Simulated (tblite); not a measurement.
**C₂H₁₂NPSi₂: geometry relaxation**

System: C₂H₁₂NPSi₂, SMILES CN([SiH3])C[SiH2]P.
Method: GFN2-xTB geometry optimisation, gas phase (tblite 0.8.0).

It belongs to a series of runs on one base structure; here: H on Si replaced by PH2.

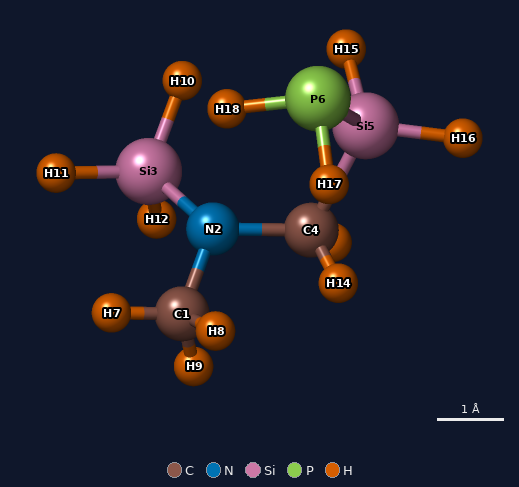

Fig. 1: The input geometry (ball-and-stick view, seen at a tilt; atoms are numbered from 1 in the order of the input).

Key numbers

- outcome: converged
- total energy: −525.5021 eV
- hardware: 1 CPU thread, shared host
- wall time: 7.4 s
- peak memory: 0.18 GiB

The input
```
{"job": {"kind": "relax", "xc": "GFN2-xTB", "basis": "xTB"}, "charge": 0, "multiplicity": 1}
C     -0.941000    -0.551600    -1.649800
N     -0.656700    -0.228500    -0.252100
Si    -1.776500    -0.709500     0.988500
C      0.080500     1.070600    -0.189100
Si     1.553800     1.062200     1.009300
P      2.893200    -0.645000     0.506700
H     -1.342600    -1.563700    -1.762300
H     -0.035200    -0.509700    -2.258300
H     -1.678200     0.145900    -2.068500
H     -1.136500    -0.561400     2.308300
H     -2.177500    -2.112800     0.726800
H     -2.954700     0.197000     0.874000
H     -0.610400     1.883200     0.080400
H      0.508700     1.318700    -1.163500
H      1.113900     0.944400     2.417900
H      2.325600     2.324400     0.862400
H      2.945100    -0.426800    -0.883800
H      1.879900    -1.631000     0.441400
```

The first line tells a small driver script what to run in tblite; the rest is the geometry in Å.

Run as:
```bash
OMP_NUM_THREADS=1 python <driver script> task.json out
```

What the program printed
```
step      E/eV     max force
  0    -525.22425    1.091
  1    -525.26955    0.525
  2    -525.30340    0.389
  3    -525.32368    0.397
  4    -525.34104    0.302
  5    -525.34779    0.183
  6    -525.35203    0.174
  7    -525.35620    0.183
  8    -525.36114    0.216
  9    -525.36526    0.143
 10    -525.36812    0.118
 11    -525.37048    0.130
 12    -525.37317    0.129
 13    -525.37586    0.111
 14    -525.37771    0.099
 15    -525.37865    0.075
 16    -525.37927    0.061
 17    -525.37997    0.063
 18    -525.38077    0.083
 19    -525.38157    0.082
 20    -525.38232    0.081
 21    -525.38311    0.090
 22    -525.38402    0.092
 23    -525.38500    0.078
 24    -525.38583    0.067
 25    -525.38642    0.055
 26    -525.38692    0.046
 27    -525.38744    0.054
 28    -525.38802    0.057
 29    -525.38858    0.052
 30    -525.38907    0.046
 31    -525.38951    0.051
 32    -525.38991    0.045
 33    -525.39028    0.042
 34    -525.39064    0.045
 35    -525.39108    0.048
 36    -525.39162    0.062
 37    -525.39217    0.055
 38    -525.39256    0.042
 39    -525.39282    0.044
 40    -525.39306    0.049
 41    -525.39340    0.057
 42    -525.39384    0.062
 43    -525.39432    0.062
 44    -525.39479    0.055
 45    -525.39528    0.053
 46    -525.39585    0.063
 47    -525.39647    0.067
 48    -525.39712    0.067
 49    -525.39782    0.059
 50    -525.39851    0.059
 51    -525.39911    0.047
 52    -525.39962    0.052
 53    -525.40007    0.051
 54    -525.40052    0.050
 55    -525.40094    0.041
 56    -525.40122    0.045
 57    -525.40141    0.042
 58    -525.40158    0.037
 59    -525.40176    0.041
 60    -525.40194    0.045
 61    -525.40210    0.043
 62    -525.40228    0.044
 63    -525.40244    0.040
 64    -525.40264    0.046
 65    -525.40284    0.033
 66    -525.40301    0.027
 67    -525.40320    0.034
 68    -525.40345    0.048
 69    -525.40378    0.060
 70    -525.40412    0.052
 71    -525.40437    0.032
 72    -525.40456    0.026
 73    -525.40474    0.031
 74    -525.40495    0.041
 75    -525.40522    0.052
 76    -525.40553    0.057
 77    -525.40589    0.051
 78    -525.40621    0.039
 79    -525.40643    0.032
 80    -525.40659    0.033
 81    -525.40674    0.054
 82    -525.40695    0.050
 83    -525.40731    0.044
 84    -525.40753    0.035
 85    -525.40768    0.024
 86    -525.40778    0.029
 87    -525.40790    0.025
 88    -525.40806    0.027
 89    -525.40822    0.026
 90    -525.40832    0.022
 91    -525.40837    0.019
 92    -525.40841    0.016
 93    -525.40847    0.016
 94    -525.40851    0.014
 95    -525.40855    0.013
 96    -525.40858    0.013
 97    -525.40861    0.012
 98    -525.40866    0.020
 99    -525.40872    0.023
100    -525.40880    0.019
101    -525.40890    0.024
102    -525.40900    0.028
103    -525.40910    0.026
104    -525.40921    0.028
105    -525.40938    0.032
106    -525.40962    0.033
107    -525.40992    0.033
108    -525.41021    0.037
109    -525.41042    0.032
110    -525.41044    0.055
111    -525.41073    0.032
112    -525.41095    0.031
113    -525.41208    0.049
114    -525.41289    0.074
115    -525.41358    0.174
116    -525.41111    0.214
117    -525.41580    0.078
118    -525.41710    0.078
119    -525.41798    0.280
120    -525.42206    0.071
121    -525.42452    0.111
122    -525.42482    0.234
123    -525.42956    0.098
124    -525.43056    0.071
125    -525.43150    0.081
126    -525.43209    0.067
127    -525.43326    0.041
128    -525.43376    0.058
129    -525.43429    0.065
130    -525.43505    0.061
131    -525.43574    0.066
132    -525.43668    0.058
133    -525.43745    0.049
134    -525.43810    0.060
135    -525.43871    0.063
136    -525.43956    0.055
137    -525.44073    0.085
138    -525.44177    0.097
139    -525.44280    0.069
140    -525.44368    0.062
141    -525.44476    0.068
142    -525.44546    0.070
143    -525.44677    0.074
144    -525.44780    0.068
145    -525.44859    0.065
146    -525.44928    0.062
147    -525.45012    0.072
148    -525.45119    0.094
149    -525.45243    0.108
150    -525.45348    0.090
151    -525.45477    0.068
152    -525.45579    0.084
153    -525.45731    0.097
154    -525.45880    0.101
155    -525.46034    0.112
156    -525.46206    0.098
157    -525.46373    0.096
158    -525.46549    0.083
159    -525.46685    0.108
160    -525.46856    0.119
161    -525.47067    0.115
162    -525.47277    0.093
163    -525.47507    0.109
164    -525.47721    0.118
165    -525.47832    0.211
166    -525.48123    0.101
167    -525.48345    0.112
168    -525.48584    0.079
169    -525.48702    0.068
170    -525.48808    0.070
171    -525.48877    0.076
172    -525.48933    0.052
173    -525.48998    0.050
174    -525.49066    0.047
175    -525.49100    0.064
176    -525.49131    0.045
177    -525.49166    0.035
178    -525.49200    0.031
179    -525.49232    0.043
180    -525.49262    0.045
181    -525.49288    0.038
182    -525.49307    0.027
183    -525.49323    0.028
184    -525.49342    0.029
185    -525.49363    0.039
186    -525.49385    0.044
187    -525.49409    0.030
188    -525.49435    0.032
189    -525.49472    0.030
190    -525.49506    0.036
191    -525.49545    0.038
192    -525.49574    0.053
193    -525.49596    0.033
194    -525.49618    0.039
195    -525.49638    0.042
196    -525.49660    0.034
197    -525.49678    0.031
198    -525.49703    0.031
199    -525.49726    0.032
200    -525.49747    0.032
201    -525.49763    0.023
202    -525.49753    0.098
203    -525.49784    0.028
204    -525.49790    0.021
205    -525.49810    0.029
206    -525.49818    0.034
207    -525.49839    0.035
208    -525.49853    0.025
209    -525.49859    0.042
210    -525.49867    0.026
211    -525.49873    0.026
212    -525.49883    0.024
213    -525.49886    0.018
214    -525.49891    0.017
215    -525.49900    0.018
216    -525.49904    0.015
217    -525.49908    0.013
218    -525.49911    0.013
219    -525.49914    0.013
220    -525.49919    0.018
221    -525.49922    0.014
222    -525.49926    0.016
223    -525.49931    0.015
224    -525.49935    0.018
225    -525.49941    0.017
226    -525.49948    0.021
227    -525.49957    0.026
228    -525.49967    0.025
229    -525.49970    0.065
230    -525.49984    0.033
231    -525.49994    0.014
232    -525.50001    0.014
233    -525.50013    0.025
234    -525.50018    0.020
235    -525.50026    0.015
236    -525.50033    0.018
237    -525.50038    0.023
238    -525.50046    0.026
239    -525.50053    0.020
240    -525.50060    0.015
241    -525.50063    0.015
242    -525.50070    0.023
243    -525.50076    0.024
244    -525.50084    0.026
245    -525.50093    0.022
246    -525.50101    0.037
247    -525.50115    0.024
248    -525.50140    0.024
249    -525.50154    0.023
250    -525.50169    0.020
251    -525.50180    0.023
252    -525.50188    0.034
253    -525.50201    0.029
254    -525.50208    0.017
255    -525.50215    0.008
```

Trajectory as extended XYZ (Å, eV, eV/Å), 6 of the 256 frames kept, from step=0 to step=255
```
18
Properties=species:S:1:pos:R:3:forces:R:3 step=0 energy=-525.22425
C    -0.9410   -0.5516   -1.6498   -0.2590  -0.1930   0.2890
N    -0.6567   -0.2285   -0.2521    0.6770   0.5340  -0.6690
Si   -1.7765   -0.7095    0.9885   -0.0200   0.2340  -0.3200
C     0.0805    1.0706   -0.1891   -0.7330  -0.4210   0.3840
Si    1.5538    1.0622    1.0093    0.1090   0.1250   0.4740
P     2.8932   -0.6450    0.5067    0.0480  -0.5290  -0.1690
H    -1.3426   -1.5637   -1.7623    0.0010   0.1480   0.2840
H    -0.0352   -0.5097   -2.2583    0.0590   0.0870   0.1300
H    -1.6782    0.1459   -2.0685    0.0730  -0.0220  -0.0700
H    -1.1365   -0.5614    2.3083   -0.0460   0.0070  -0.2840
H    -2.1775   -2.1128    0.7268    0.1670   0.3740  -0.0130
H    -2.9547    0.1970    0.8740    0.0780  -0.2560   0.2150
H    -0.6104    1.8832    0.0804    0.0530  -0.1070  -0.1710
H     0.5087    1.3187   -1.1635   -0.2980  -0.1510  -0.0820
H     1.1139    0.9444    2.4179    0.1210   0.0080  -0.2480
H     2.3256    2.3244    0.8624   -0.1780  -0.2470  -0.0170
H     2.9451   -0.4268   -0.8838   -0.1920  -0.0930   0.3860
H     1.8799   -1.6310    0.4414    0.3410   0.5010  -0.1210
18
Properties=species:S:1:pos:R:3:forces:R:3 step=51 energy=-525.39911
C    -0.8929   -0.5462   -1.6667   -0.0050   0.0190   0.0070
N    -0.6878   -0.1355   -0.2981   -0.0190  -0.0170   0.0160
Si   -1.7205   -0.6999    0.9591   -0.0310  -0.0080   0.0090
C     0.0008    1.1405   -0.1669   -0.0150  -0.0060  -0.0040
Si    1.5388    1.0544    0.9834   -0.0040   0.0430   0.0160
P     2.7714   -0.7782    0.6035   -0.0330  -0.0150  -0.0270
H    -1.4174   -1.4995   -1.6892    0.0270   0.0240   0.0010
H     0.0689   -0.6676   -2.1770   -0.0130   0.0170   0.0310
H    -1.4871    0.1874   -2.2258   -0.0070  -0.0240  -0.0230
H    -0.9853   -0.5465    2.2155    0.0130  -0.0090  -0.0440
H    -1.9922   -2.0975    0.6234    0.0090   0.0210   0.0070
H    -2.9958    0.0325    1.0819    0.0210  -0.0110  -0.0150
H    -0.6856    1.9187    0.1838   -0.0030  -0.0060   0.0320
H     0.3294    1.4621   -1.1586    0.0270  -0.0260  -0.0110
H     1.1433    1.0507    2.3959    0.0270   0.0010  -0.0330
H     2.3600    2.2448    0.7191   -0.0040  -0.0220   0.0010
H     2.9617   -0.5192   -0.7469   -0.0050  -0.0060   0.0280
H     1.6815   -1.5946    0.3519    0.0130   0.0250   0.0080
18
Properties=species:S:1:pos:R:3:forces:R:3 step=102 energy=-525.40900
C    -0.8020   -0.5224   -1.6695    0.0040   0.0000   0.0000
N    -0.7144   -0.0940   -0.2971   -0.0080  -0.0040   0.0020
Si   -1.7087   -0.7441    0.9456   -0.0020  -0.0020   0.0080
C    -0.0672    1.1953   -0.1153   -0.0060   0.0000   0.0060
Si    1.5608    1.0921    0.9123   -0.0020   0.0080   0.0040
P     2.5841   -0.8848    0.6745    0.0090   0.0100  -0.0170
H    -1.2095   -1.5298   -1.7100    0.0070  -0.0060  -0.0090
H     0.1927   -0.5295   -2.1262    0.0030  -0.0130  -0.0060
H    -1.4479    0.1330   -2.2679    0.0070   0.0100   0.0040
H    -0.9355   -0.6280    2.1839    0.0010   0.0000   0.0070
H    -1.9546   -2.1319    0.5592    0.0000   0.0090  -0.0060
H    -2.9885   -0.0358    1.1218   -0.0030  -0.0040  -0.0070
H    -0.7549    1.8940    0.3690    0.0060   0.0240   0.0130
H     0.1551    1.6190   -1.0975   -0.0040  -0.0080  -0.0030
H     1.2738    1.2623    2.3398    0.0020   0.0040   0.0010
H     2.4606    2.1673    0.4738   -0.0120  -0.0110  -0.0030
H     2.9213   -0.6896   -0.6568   -0.0110  -0.0150   0.0090
H     1.4261   -1.5667    0.3487    0.0100  -0.0020  -0.0040
18
Properties=species:S:1:pos:R:3:forces:R:3 step=153 energy=-525.45731
C    -0.4627   -0.3993   -1.5284    0.0140  -0.0170  -0.0170
N    -0.7375   -0.0966   -0.1504    0.0190  -0.0150  -0.0150
Si   -1.9736   -0.8724    0.7602   -0.0220  -0.0330  -0.0090
C    -0.2047    1.1846    0.2552   -0.0020   0.0250   0.0090
Si    1.7164    1.2035    0.4759   -0.0090   0.0280   0.0920
P     2.5688   -0.8592    0.6993    0.0290   0.0210   0.0460
H    -0.8157   -1.4018   -1.7566   -0.0340   0.0290  -0.0610
H     0.6158   -0.3596   -1.7233   -0.0140   0.0240   0.0450
H    -0.9432    0.3188   -2.2050   -0.0410  -0.0320  -0.0190
H    -1.4616   -0.9668    2.1303   -0.0190   0.0210   0.0040
H    -2.1556   -2.1825    0.1372    0.0450   0.0160   0.0120
H    -3.2686   -0.1696    0.7761    0.0370   0.0160   0.0010
H    -0.6620    1.4623    1.2058    0.0250  -0.0130  -0.0170
H    -0.5016    1.9530   -0.4713   -0.0110   0.0080   0.0250
H     2.0178    1.9237    1.7224    0.0030  -0.0340  -0.0520
H     2.3669    1.9271   -0.6251   -0.0180  -0.0660  -0.0280
H     2.5439   -1.1920   -0.6447    0.0070   0.0200   0.0020
H     1.3485   -1.4672    0.9307   -0.0090   0.0010  -0.0190
18
Properties=species:S:1:pos:R:3:forces:R:3 step=204 energy=-525.49790
C    -0.5804   -0.2437   -1.5703    0.0010  -0.0040  -0.0040
N    -0.7599   -0.0901   -0.1511    0.0000  -0.0050   0.0010
Si   -1.9896   -0.9376    0.7043   -0.0170  -0.0050  -0.0110
C    -0.1851    1.1339    0.3590    0.0030  -0.0010  -0.0020
Si    1.7392    1.1527    0.3412   -0.0010   0.0000   0.0000
P     2.4642   -0.8154    1.1265   -0.0190  -0.0010  -0.0040
H    -1.0124   -1.1872   -1.8950    0.0050   0.0010  -0.0050
H     0.4856   -0.2400   -1.8209    0.0020  -0.0100   0.0090
H    -1.0585    0.5692   -2.1318   -0.0070   0.0030   0.0140
H    -1.5773   -0.9177    2.1073    0.0040   0.0080  -0.0090
H    -1.9866   -2.2836    0.1316    0.0040   0.0010   0.0020
H    -3.3416   -0.3650    0.5849    0.0040   0.0030   0.0090
H    -0.5100    1.2598    1.3918   -0.0070   0.0030   0.0030
H    -0.5719    1.9965   -0.1999    0.0030   0.0020   0.0060
H     2.1968    2.2055    1.2537   -0.0020   0.0020   0.0000
H     2.2498    1.4771   -0.9980    0.0110  -0.0020  -0.0070
H     3.1177   -1.2071   -0.0300   -0.0010   0.0070   0.0000
H     1.3113   -1.5010    0.7851    0.0160  -0.0020  -0.0030
18
Properties=species:S:1:pos:R:3:forces:R:3 step=255 energy=-525.50215
C    -0.6950   -0.2190   -1.5967    0.0010  -0.0040   0.0000
N    -0.8175   -0.0744   -0.1715   -0.0010   0.0030   0.0020
Si   -2.0086   -0.9209    0.7359    0.0040   0.0020  -0.0020
C    -0.2005    1.1351    0.3259   -0.0050   0.0020   0.0050
Si    1.7188    1.0829    0.3068   -0.0020  -0.0020  -0.0030
P     2.3045   -0.8621    1.2412    0.0060  -0.0020  -0.0010
H    -1.1511   -1.1541   -1.9122   -0.0010   0.0020  -0.0040
H     0.3602   -0.2268   -1.8895    0.0050  -0.0020   0.0010
H    -1.1842    0.6055   -2.1319   -0.0040  -0.0030   0.0040
H    -1.5211   -0.9227    2.1141    0.0010  -0.0020  -0.0030
H    -2.0574   -2.2565    0.1417   -0.0040   0.0040   0.0010
H    -3.3570   -0.3261    0.7012    0.0010  -0.0020   0.0000
H    -0.5201    1.2843    1.3577    0.0050  -0.0040  -0.0040
H    -0.5597    2.0045   -0.2407    0.0020   0.0010  -0.0020
H     2.2282    2.1682    1.1521    0.0010   0.0020   0.0030
H     2.2568    1.3036   -1.0450   -0.0040   0.0010   0.0000
H     3.5271   -0.9622    0.5976   -0.0050   0.0010   0.0020
H     1.6678   -1.6530    0.3017    0.0000   0.0000   0.0030
```

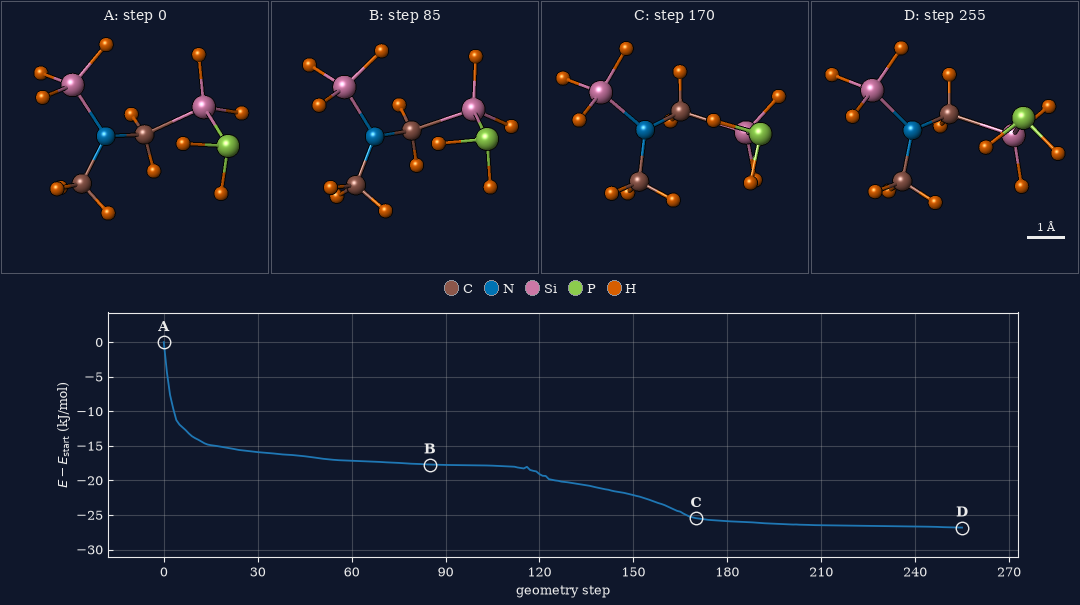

Fig. 2: Frames of the relaxation (ball-and-stick view, seen at a tilt) above the curves, on which the letters mark them (steps are counted from 0).

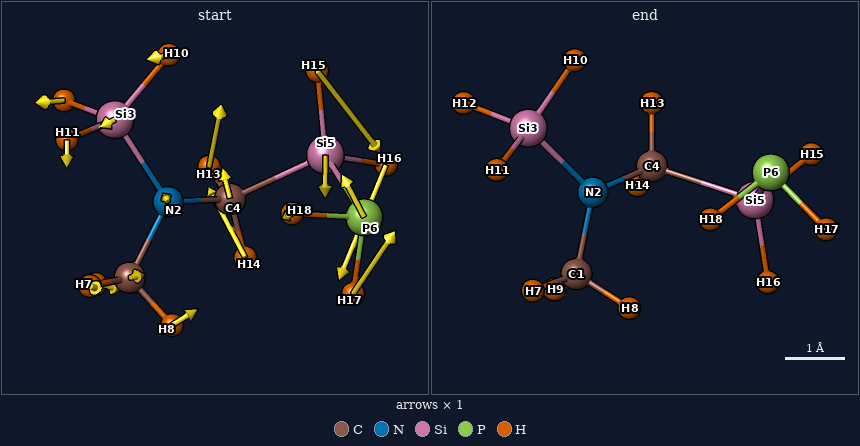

Fig. 3: Before (left) and after (right) the relaxation, at one scale (ball-and-stick view, seen at a tilt). The yellow arrows give the displacements, at true length. Over 255 geometry steps the energy falls by 26.8 kJ/mol. The largest force component goes from 0.73 to 0.006 eV/Å. H16 moves most after the best rigid fit: 2.24 Å. By element the largest moves are H 2.24 Å, P 0.89 Å, Si 0.79 Å, C 0.58 Å, N 0.24 Å. Distances before and after: N2–C4 1.495 → 1.446 Å, P6–H18 1.415 → 1.383 Å, C1–N2 1.462 → 1.438 Å, P6–H17 1.408 → 1.385 Å. Among the angles that change: N2–Si3–H12 106.6° → 115.0°, P6–Si5–H16 108.4° → 114.7°, Si5–C4–H14 105.0° → 110.1°. (Atoms are counted from 1 in the order of the input.)

Hardware: one thread of Intel Xeon at 2.5 GHz. The machine was shared with other jobs.
